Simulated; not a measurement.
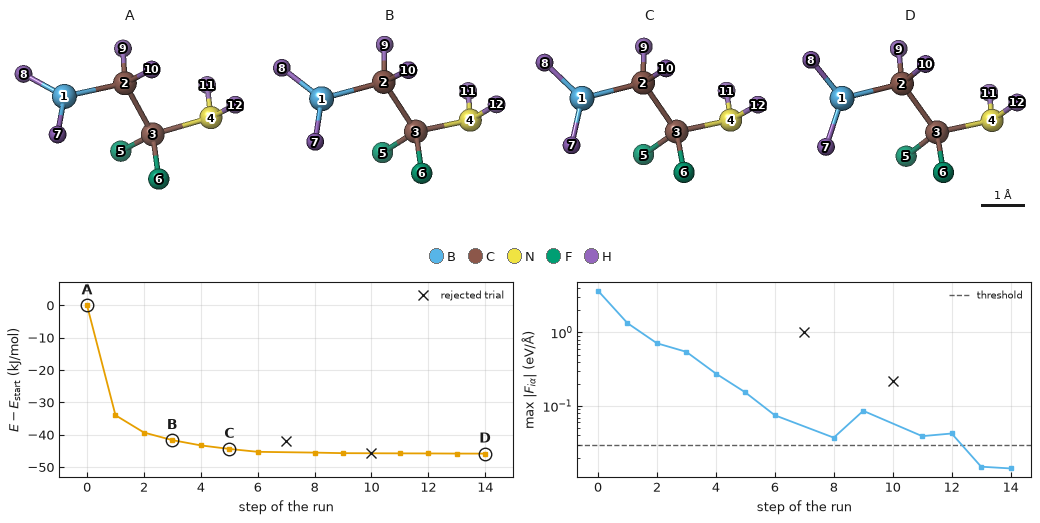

Frames of a relaxation of C2H6BF2N (coarse preliminary run), marked on the history of the run. The picture is a ball-and-stick view, seen at a tilt.

The start comes from a force field.

All numbers below come from an electronic-structure code, RKS PBE-D4/def2-SVP.

The input:
```yaml
crystal:
  periodic: [false, false, false]
  atoms:
    - {symbol: B, position_ang: [0.326500, 0.280000, -1.843800]}
    - {symbol: C, position_ang: [0.384800, -0.357100, -0.417400]}
    - {symbol: C, position_ang: [-0.514600, 0.366400, 0.614700]}
    - {symbol: N, position_ang: [-0.294100, -0.272000, 1.930800]}
    - {symbol: F, position_ang: [-1.807500, 0.333300, 0.215000]}
    - {symbol: F, position_ang: [-0.079400, 1.701000, 0.748100]}
    - {symbol: H, position_ang: [0.634500, 1.451300, -2.004900]}
    - {symbol: H, position_ang: [-0.082900, -0.281100, -2.783000]}
    - {symbol: H, position_ang: [0.074400, -1.398100, -0.461900]}
    - {symbol: H, position_ang: [1.455500, -0.329500, -0.077600]}
    - {symbol: H, position_ang: [-0.674500, -1.281700, 1.866100]}
    - {symbol: H, position_ang: [0.654300, -0.267600, 2.247700]}
basis:
  gaussian: {orbitals: def2-SVP}
hamiltonian: {xc: pbe, dispersion: d4}
relax: {f_tol: 0.03, max_steps: 200}
```

Command:
```bash
dft run in.yaml --threads 4 --pin off --events-out ev --progress --plain --max-ram 10444MiB
```

What happens along the run?

Answer. The energy falls by 45.8 kJ/mol in 12 accepted moves (14 points after the start). The largest force component goes from 3.7 to 0.014 eV/Å. The line search rejected the trial steps at points 7, 10 of the run, counted from 0. The largest moves after the best rigid fit, 0.81 Å, are those of H7 and H8. By element the largest moves are H 0.81 Å, F 0.25 Å, C 0.15 Å, N 0.09 Å, B 0.08 Å. Near-neighbour distances that change, for instance: N4–H11 1.081 → 1.026 Å, B1–H8 1.168 → 1.219 Å, C3–N4 1.479 → 1.430 Å, C3–F6 1.410 → 1.376 Å. Among the angles between lasting bonds that change: C2–C3–N4 107.7° → 118.9°, N4–C3–F5 113.2° → 106.9°, C2–B1–H8 123.4° → 118.7°. Among other motions, groups turn about B1–C2 by about 50°. Cost: 14 s on 4 threads of AMD EPYC 9R14, on a shared host. From step 0 to 3: H7 moves most (0.28 Å), energy −41.6 kJ/mol. From step 3 to 5: H atoms move most (0.25 Å), energy −2.72 kJ/mol. From step 5 to 14: H8 moves most (0.42 Å), energy −1.45 kJ/mol.
